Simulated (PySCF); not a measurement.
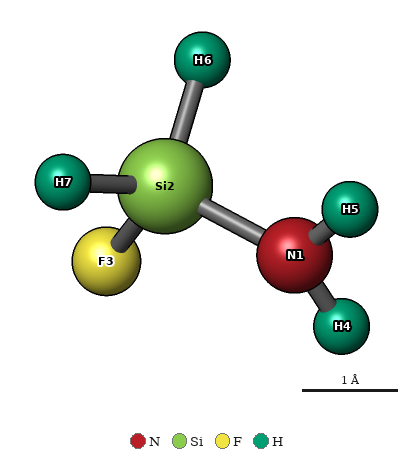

Figure 1. The starting structure (ball-and-stick view, seen at a tilt; atoms are numbered from 1 in the order of the input). Bond lengths as drawn: F–Si 1.60 Å, H–N 1.01 Å, H–Si 1.48 Å and N–Si 1.70 Å.

# SiNH4F: saddle-point search (part 1 of 2)

The run: saddle-point search of SiNH4F, SMILES N[SiH2]F. Method and program: HF/cc-pVDZ, RHF (PySCF 2.14.0).

Figures and captions count atoms from 1; the log counts them from 0 in places.

### Log
```
converged SCF energy = -445.22666106329

#|     Arguments passed to driver run_optimizer():      |#
customengine              <pyscf.geomopt.geometric_solver.PySCFEngine object>
maxiter                   60
transition                True
----------------------------------------------------------
 Transition state optimization requested.
Custom engine selected.
Requested bond order-based connectivity but it is not available in the current engine
Bonds will be generated from interatomic distances less than 1.20 times sum of covalent radii
21 internal coordinates being used (instead of 21 Cartesians)
Internal coordinate system (atoms numbered from 1):
Distance 1-2
Distance 1-4
Distance 1-5
Distance 2-3
Distance 2-6
Distance 2-7
Angle 2-1-5
Angle 4-1-5
Angle 1-2-3
Angle 1-2-6
Angle 1-2-7
Angle 3-2-6
Angle 3-2-7
Angle 6-2-7
Out-of-Plane 1-2-4-5
Dihedral 4-1-2-3
Dihedral 4-1-2-6
Dihedral 4-1-2-7
Dihedral 5-1-2-3
Dihedral 5-1-2-6
Dihedral 5-1-2-7
Translation-X 1-7
Translation-Y 1-7
Translation-Z 1-7
Rotation-A 1-7
Rotation-B 1-7
Rotation-C 1-7
<class 'geometric.internal.Distance'> : 6
<class 'geometric.internal.Angle'> : 8
<class 'geometric.internal.OutOfPlane'> : 1
<class 'geometric.internal.Dihedral'> : 6
<class 'geometric.internal.TranslationX'> : 1
<class 'geometric.internal.TranslationY'> : 1
<class 'geometric.internal.TranslationZ'> : 1
<class 'geometric.internal.RotationA'> : 1
<class 'geometric.internal.RotationB'> : 1
<class 'geometric.internal.RotationC'> : 1
> ===== Optimization Info: ====
> Job type: Transition state optimization
> Maximum number of optimization cycles: 60
> Initial / maximum trust radius (Angstrom): 0.010 / 0.030
> Convergence Criteria:
> Will converge when all 5 criteria are reached:
>  |Delta-E| < 1.00e-06
>  RMS-Grad  < 3.00e-04
>  Max-Grad  < 4.50e-04
>  RMS-Disp  < 1.20e-03
>  Max-Disp  < 1.80e-03
> === End Optimization Info ===

Geometry optimization cycle 1
Cartesian coordinates (Angstrom)
 Atom        New coordinates             dX        dY        dZ
   N  -0.761500   0.339000  -0.625200    0.000000  0.000000  0.000000
  Si   0.531100  -0.115700   0.373400    0.000000  0.000000  0.000000
   F   0.515100  -1.653900   0.829800    0.000000  0.000000  0.000000
   H  -1.567720  -0.249269  -0.753866    0.000000  0.000000  0.000000
   H  -0.966449   1.303748  -0.825047    0.000000  0.000000  0.000000
   H   0.455900   0.676200   1.620700   -0.000000  0.000000  0.000000
   H   1.789400   0.068000  -0.382300    0.000000  0.000000  0.000000

WARN: Mole.unit (angstrom) is changed to Bohr

converged SCF energy = -445.226661063299
--------------- DFRHF_Scanner gradients ---------------
         x                y                z
0 N     0.0218632703     0.0085453116     0.0139342595
1 Si    -0.0159103116    -0.0275844584    -0.0036454773
2 F     0.0084843306     0.0190717896    -0.0000534233
3 H    -0.0025496192    -0.0040482024    -0.0001717417
4 H    -0.0015321030     0.0047994450    -0.0024632053
5 H    -0.0071547280     0.0001269268    -0.0028268913
6 H    -0.0032008391    -0.0009108122    -0.0047735206
----------------------------------------------
cycle 1: E = -445.226661063  dE = -445.227  norm(grad) = 0.0485352
>> Using Hessian data provided via params...
>> Initial Cartesian Hessian Eigenvalues
Hessian Eigenvalues:  -5.731e-03 -2.588e-03 -2.109e-03 -1.935e-04 -2.128e-09  3.895e-10  2.576e-09
 3.218e-03  1.436e-02  4.190e-02  4.530e-02  6.039e-02    .....    8.581e-01  1.140e+00  1.226e+00

== Summary of harmonic free energy analysis ==
Note: Rotational symmetry is set to 1 regardless of true symmetry
1 Imaginary Frequencies (cm^-1): 247.405i
Note: Free energy does not include contribution from imaginary mode(s)

Free energy contributions calculated at @ 300.00 K:
Zero-point vibrational energy:                                   29.7830 kcal/mol
H   (Trans + Rot + Vib = Tot):   1.4904 +   0.8942 +   0.8805 =   3.2651 kcal/mol
S   (Trans + Rot + Vib = Tot):  38.4964 +  23.3367 +   4.6424 =  66.4755 cal/mol/K
TS  (Trans + Rot + Vib = Tot):  11.5489 +   7.0010 +   1.3927 =  19.9426 kcal/mol

Ground State Electronic Energy    : E0                        =  -445.22666106 au (   -279383.9479 kcal/mol)
Free Energy Correction (Harmonic) : ZPVE + [H-TS]_T,R,V       =     0.02088486 au (        13.1054 kcal/mol)
Gibbs Free Energy (Harmonic)      : E0 + ZPVE + [H-TS]_T,R,V  =  -445.20577620 au (   -279370.8425 kcal/mol)

Step    0 : Gradient = 1.834e-02/3.205e-02 (rms/max) Energy = -445.2266610633
Hessian Eigenvalues:  -3.781e-03 -3.344e-08 -1.507e-08  2.003e-09  1.605e-08  5.826e-08  9.699e-08
 7.037e-04  6.319e-02  8.446e-02  9.045e-02  1.464e-01    .....    4.172e-01  5.094e-01  5.151e-01

Geometry optimization cycle 2
Cartesian coordinates (Angstrom)
 Atom        New coordinates             dX        dY        dZ
   N  -0.765159   0.337642  -0.626608   -0.003659 -0.001358 -0.001408
  Si   0.534629  -0.110157   0.374271    0.003529  0.005543  0.000871
   F   0.502846  -1.655158   0.825247   -0.012254 -0.001258 -0.004553
   H  -1.566700  -0.253704  -0.760734    0.001020 -0.004435 -0.006868
   H  -0.975815   1.300612  -0.821865   -0.009366 -0.003136  0.003182
   H   0.469132   0.680707   1.623411    0.013232  0.004507  0.002711
   H   1.796899   0.068135  -0.376234    0.007499  0.000135  0.006066
converged SCF energy = -445.227714562664
--------------- DFRHF_Scanner gradients ---------------
         x                y                z
0 N     0.0175052943     0.0082761912     0.0114332573
1 Si    -0.0128005860    -0.0232890804    -0.0028894877
2 F     0.0077772721     0.0151677679     0.0006025084
3 H    -0.0020068071    -0.0029385398    -0.0003661261
4 H    -0.0012076819     0.0033949383    -0.0020800627
5 H    -0.0065224984     0.0002081038    -0.0022953930
6 H    -0.0027449930    -0.0008193810    -0.0044046961
----------------------------------------------
cycle 2: E = -445.227714563  dE = -0.0010535  norm(grad) = 0.0402084
Step    1 : Displace = 1.004e-02/1.424e-02 (rms/max) Trust = 1.000e-02 (=) Grad = 1.520e-02/2.673e-02 (rms/max) E (change) = -445.2277145627 (-1.053e-03) Quality = 1.000
Hessian Eigenvalues:  -3.285e-03 -3.348e-08 -1.507e-08  2.001e-09  1.605e-08  5.803e-08  9.631e-08
 7.041e-04  6.318e-02  8.448e-02  9.045e-02  1.464e-01    .....    4.160e-01  5.094e-01  5.151e-01

Geometry optimization cycle 3
Cartesian coordinates (Angstrom)
 Atom        New coordinates             dX        dY        dZ
   N  -0.769469   0.335838  -0.628364   -0.004309 -0.001805 -0.001756
  Si   0.539181  -0.102208   0.375193    0.004552  0.007948  0.000922
   F   0.484056  -1.655592   0.817326   -0.018790 -0.000434 -0.007921
   H  -1.563951  -0.261355  -0.768253    0.002749 -0.007651 -0.007519
   H  -0.988771   1.296434  -0.818103   -0.012956 -0.004178  0.003762
   H   0.487577   0.686536   1.627060    0.018445  0.005829  0.003649
   H   1.807207   0.068427  -0.367372    0.010308  0.000291  0.008863
converged SCF energy = -445.228903836512
--------------- DFRHF_Scanner gradients ---------------
         x                y                z
0 N     0.0122982684     0.0074354770     0.0085053649
1 Si    -0.0090171758    -0.0179641177    -0.0019801815
2 F     0.0066746173     0.0106899864     0.0011816419
3 H    -0.0013842215    -0.0017149475    -0.0005698909
4 H    -0.0007627248     0.0019748313    -0.0016262875
5 H    -0.0056230753     0.0002809937    -0.0016562302
6 H    -0.0021856882    -0.0007022232    -0.0038544167
----------------------------------------------
cycle 3: E = -445.228903837  dE = -0.00118927  norm(grad) = 0.030231
Step    2 : Displace = 1.424e-02/2.038e-02 (rms/max) Trust = 1.414e-02 (+) Grad = 1.143e-02/2.020e-02 (rms/max) E (change) = -445.2289038365 (-1.189e-03) Quality = 0.999
Hessian Eigenvalues:  -2.434e-03 -3.342e-08 -1.507e-08  2.005e-09  1.605e-08  5.865e-08  9.784e-08
 7.041e-04  6.318e-02  8.455e-02  9.044e-02  1.465e-01    .....    4.143e-01  5.095e-01  5.151e-01

Geometry optimization cycle 4
Cartesian coordinates (Angstrom)
 Atom        New coordinates             dX        dY        dZ
   N  -0.773864   0.333963  -0.630402   -0.004395 -0.001874 -0.002038
  Si   0.544599  -0.091145   0.375851    0.005418  0.011063  0.000658
   F   0.455819  -1.653814   0.804081   -0.028237  0.001778 -0.013245
   H  -1.557319  -0.274430  -0.775119    0.006632 -0.013076 -0.006866
   H  -1.006784   1.291261  -0.813793   -0.018014 -0.005173  0.004310
   H   0.512527   0.693654   1.631575    0.024950  0.007118  0.004515
   H   1.820854   0.068590  -0.354705    0.013647  0.000163  0.012666
converged SCF energy = -445.23009589006
--------------- DFRHF_Scanner gradients ---------------
         x                y                z
0 N     0.0067595399     0.0057218619     0.0054643495
1 Si    -0.0049124910    -0.0118723229    -0.0010299933
2 F     0.0050397198     0.0061623335     0.0014494722
3 H    -0.0007649409    -0.0006447805    -0.0007280293
4 H    -0.0001919382     0.0008767312    -0.0011349790
5 H    -0.0043780112     0.0003081946    -0.0009746107
6 H    -0.0015518784    -0.0005520179    -0.0030462093
----------------------------------------------
cycle 4: E = -445.23009589  dE = -0.00119205  norm(grad) = 0.019384
Step    3 : Displace = 2.010e-02/3.123e-02 (rms/max) Trust = 2.000e-02 (+) Grad = 7.326e-03/1.289e-02 (rms/max) E (change) = -445.2300958901 (-1.192e-03) Quality = 0.999
Hessian Eigenvalues:  -1.921e-03 -3.341e-08 -1.507e-08  2.005e-09  1.605e-08  5.865e-08  9.785e-08
 7.019e-04  6.318e-02  8.471e-02  9.043e-02  1.466e-01    .....    4.134e-01  5.095e-01  5.151e-01

Geometry optimization cycle 5
Cartesian coordinates (Angstrom)
 Atom        New coordinates             dX        dY        dZ
   N  -0.777097   0.333165  -0.632840   -0.003233 -0.000798 -0.002438
  Si   0.550213  -0.076596   0.375704    0.005614  0.014549 -0.000147
   F   0.415260  -1.647846   0.783289   -0.040559  0.005968 -0.020792
   H  -1.543462  -0.295136  -0.778431    0.013857 -0.020705 -0.003312
   H  -1.031829   1.285158  -0.809841   -0.025044 -0.006103  0.003952
   H   0.544778   0.701320   1.636630    0.032251  0.007667  0.005055
   H   1.837968   0.068012  -0.337024    0.017114 -0.000578  0.017682
converged SCF energy = -445.231082720535
--------------- DFRHF_Scanner gradients ---------------
         x                y                z
0 N     0.0018807657     0.0031500059     0.0028624724
1 Si    -0.0013120139    -0.0057331637    -0.0002982966
2 F     0.0028265128     0.0024417693     0.0011292238
3 H    -0.0002176829    -0.0001039916    -0.0007442728
4 H     0.0004183124     0.0003481446    -0.0006670150
5 H    -0.0027093505     0.0002419214    -0.0003891272
6 H    -0.0008865436    -0.0003446859    -0.0018929847
----------------------------------------------
cycle 5: E = -445.231082721  dE = -0.00098683  norm(grad) = 0.00921692
Step    4 : Displace = 2.781e-02/4.592e-02 (rms/max) Trust = 2.828e-02 (+) Grad = 3.484e-03/5.889e-03 (rms/max) E (change) = -445.2310827205 (-9.868e-04) Quality = 0.999
Hessian Eigenvalues:  -1.985e-03 -3.340e-08 -1.507e-08  2.005e-09  1.605e-08  5.865e-08  9.785e-08
 6.936e-04  6.318e-02  8.522e-02  9.041e-02  1.467e-01    .....    4.132e-01  5.095e-01  5.151e-01

Geometry optimization cycle 6
Cartesian coordinates (Angstrom)
 Atom        New coordinates             dX        dY        dZ
   N  -0.776757   0.335003  -0.637142    0.000339  0.001838 -0.004302
  Si   0.554344  -0.061457   0.374411    0.004131  0.015139 -0.001293
   F   0.369025  -1.638131   0.757087   -0.046234  0.009714 -0.026202
   H  -1.523281  -0.318959  -0.772223    0.020181 -0.023824  0.006208
   H  -1.061807   1.278368  -0.810565   -0.029978 -0.006791 -0.000723
   H   0.578589   0.706188   1.641622    0.033811  0.004868  0.004993
   H   1.855718   0.067068  -0.315704    0.017750 -0.000944  0.021319
converged SCF energy = -445.231569927631
--------------- DFRHF_Scanner gradients ---------------
         x                y                z
0 N    -0.0006714946     0.0008661162     0.0015145057
1 Si     0.0003830177    -0.0012797846    -0.0001535431
2 F     0.0005819071     0.0004488109     0.0002802555
3 H     0.0001888981    -0.0002114861    -0.0005673159
4 H     0.0005869219     0.0001353611    -0.0004455695
5 H    -0.0008087412     0.0001079969    -0.0001030382
6 H    -0.0002605091    -0.0000670143    -0.0005252944
----------------------------------------------
cycle 6: E = -445.231569928  dE = -0.000487207  norm(grad) = 0.00281242
Step    5 : Displace = 3.187e-02/5.392e-02 (rms/max) Trust = 3.000e-02 (+) Grad = 1.063e-03/1.869e-03 (rms/max) E (change) = -445.2315699276 (-4.872e-04) Quality = 0.992
Hessian Eigenvalues:  -2.395e-03 -3.336e-08 -1.506e-08  2.005e-09  1.605e-08  5.865e-08  9.789e-08
 5.864e-04  6.318e-02  8.688e-02  9.039e-02  1.471e-01    .....    4.132e-01  5.095e-01  5.151e-01

Geometry optimization cycle 7
Cartesian coordinates (Angstrom)
 Atom        New coordinates             dX        dY        dZ
   N  -0.757179   0.330710  -0.677519    0.019578 -0.004294 -0.040377
  Si   0.554952  -0.057285   0.365500    0.000609  0.004172 -0.008911
   F   0.350077  -1.634406   0.739387   -0.018948  0.003726 -0.017700
   H  -1.518891  -0.319723  -0.722205    0.004390 -0.000764  0.050018
   H  -1.071478   1.273031  -0.804206   -0.009672 -0.005337  0.006358
   H   0.570016   0.705566   1.636393   -0.008572 -0.000622 -0.005230
   H   1.868333   0.070188  -0.299862    0.012615  0.003120  0.015842
converged SCF energy = -445.231764846256
--------------- DFRHF_Scanner gradients ---------------
         x                y                z
0 N    -0.0002885076     0.0009444388     0.0012120129
1 Si    -0.0008875661    -0.0009145332    -0.0005669727
2 F     0.0000626742     0.0002690148    -0.0001135059
3 H     0.0010142970    -0.0005604178     0.0000357455
4 H     0.0002588197     0.0000265418    -0.0003677661
5 H    -0.0000542464     0.0002471012    -0.0001720042
6 H    -0.0001054707    -0.0000121456    -0.0000275096
----------------------------------------------
cycle 7: E = -445.231764846  dE = -0.000194919  norm(grad) = 0.00247622
Step    6 : Displace = 2.932e-02/5.038e-02 (rms/max) Trust = 3.000e-02 (=) Grad = 9.359e-04/1.563e-03 (rms/max) E (change) = -445.2317648463 (-1.949e-04) Quality = 0.982
Hessian Eigenvalues:  -2.555e-03 -3.500e-08 -1.544e-08  1.937e-09  1.597e-08  5.080e-08  9.610e-08
 1.019e-03  6.318e-02  8.726e-02  9.042e-02  1.473e-01    .....    4.132e-01  5.095e-01  5.152e-01

Geometry optimization cycle 8
Cartesian coordinates (Angstrom)
 Atom        New coordinates             dX        dY        dZ
   N  -0.742309   0.331706  -0.716880    0.014870  0.000997 -0.039361
  Si   0.554623  -0.056626   0.354440   -0.000329  0.000659 -0.011059
   F   0.344777  -1.630680   0.746008   -0.005300  0.003726  0.006622
   H  -1.505738  -0.319976  -0.714097    0.013153 -0.000252  0.008107
   H  -1.087614   1.272446  -0.756294   -0.016136 -0.000585  0.047913
   H   0.555457   0.716211   1.619953   -0.014559  0.010645 -0.016439
   H   1.876635   0.054999  -0.295647    0.008302 -0.015189  0.004215
converged SCF energy = -445.231760125317
--------------- DFRHF_Scanner gradients ---------------
         x                y                z
0 N    -0.0005407340     0.0010621013    -0.0009923685
1 Si    -0.0017043076     0.0000187782    -0.0006166661
2 F     0.0003970470    -0.0006394280     0.0004359925
3 H     0.0014254401    -0.0004070953     0.0008643761
4 H     0.0001689084     0.0001311478     0.0001369295
5 H     0.0001809214    -0.0000006326     0.0001599024
6 H     0.0000727248    -0.0001648714     0.0000118340
----------------------------------------------
cycle 8: E = -445.231760125  dE = 4.72094e-06  norm(grad) = 0.00308987
Step    7 : Displace = 2.850e-02/5.049e-02 (rms/max) Trust = 3.000e-02 (=) Grad = 1.168e-03/1.813e-03 (rms/max) E (change) = -445.2317601253 (+4.721e-06) Quality = -0.058
Rejecting step - quality is lower than 0.0
Hessian Eigenvalues:  -2.555e-03 -3.500e-08 -1.544e-08  1.937e-09  1.597e-08  5.080e-08  9.610e-08
 1.019e-03  6.318e-02  8.726e-02  9.042e-02  1.473e-01    .....    4.132e-01  5.095e-01  5.152e-01

Geometry optimization cycle 9
Cartesian coordinates (Angstrom)
 Atom        New coordinates             dX        dY        dZ
   N  -0.752544   0.330372  -0.692557   -0.010235 -0.001334  0.024322
  Si   0.555752  -0.057029   0.361172    0.001129 -0.000403  0.006731
   F   0.350364  -1.632357   0.747739    0.005587 -0.001677  0.001731
   H  -1.515940  -0.319306  -0.732599   -0.010203  0.000670 -0.018502
   H  -1.081305   1.273448  -0.774902    0.006310  0.001002 -0.018608
   H   0.567103   0.712764   1.628144    0.011646 -0.003447  0.008191
   H   1.872401   0.060187  -0.299509   -0.004234  0.005188 -0.003862
converged SCF energy = -445.231797426438
--------------- DFRHF_Scanner gradients ---------------
         x                y                z
0 N    -0.0005905636     0.0004671936     0.0002433814
1 Si    -0.0004385384     0.0002487426    -0.0004353936
2 F     0.0001623441    -0.0003814763     0.0002507219
3 H     0.0005158451    -0.0002539260    -0.0000521774
4 H     0.0001756323     0.0000733397    -0.0001347016
5 H     0.0000977782    -0.0000211825     0.0001019792
6 H     0.0000775024    -0.0001326911     0.0000261901
----------------------------------------------
cycle 9: E = -445.231797426  dE = -3.73011e-05  norm(grad) = 0.00131801
Step    8 : Displace = 1.538e-02/3.048e-02 (rms/max) Trust = 1.425e-02 (x) Grad = 4.982e-04/7.914e-04 (rms/max) E (change) = -445.2317974264 (-3.258e-05) Quality = 0.777
Hessian Eigenvalues:  -2.122e-03 -3.002e-08 -1.406e-08  2.149e-09  1.621e-08  7.809e-08  1.128e-07
 2.589e-03  6.319e-02  8.731e-02  9.042e-02  1.473e-01    .....    4.134e-01  5.095e-01  5.152e-01

Geometry optimization cycle 10
Cartesian coordinates (Angstrom)
 Atom        New coordinates             dX        dY        dZ
   N  -0.762923   0.333129  -0.684566   -0.010378  0.002757  0.007992
  Si   0.564274  -0.056096   0.347296    0.008522  0.000933 -0.013876
   F   0.359640  -1.628537   0.745684    0.009276  0.003820 -0.002055
   H  -1.519425  -0.325486  -0.722153   -0.003484 -0.006180  0.010446
   H  -1.113843   1.271572  -0.719290   -0.032538 -0.001876  0.055612
   H   0.598130   0.724756   1.606873    0.031027  0.011992 -0.021271
   H   1.869873   0.048792  -0.336353   -0.002527 -0.011395 -0.036844
converged SCF energy = -445.231800916409
```

Cost: the PySCF run behind this (7 atoms in its input) took 34 s of wall time on one thread of Arm Neoverse V2. The host was shared with other jobs.
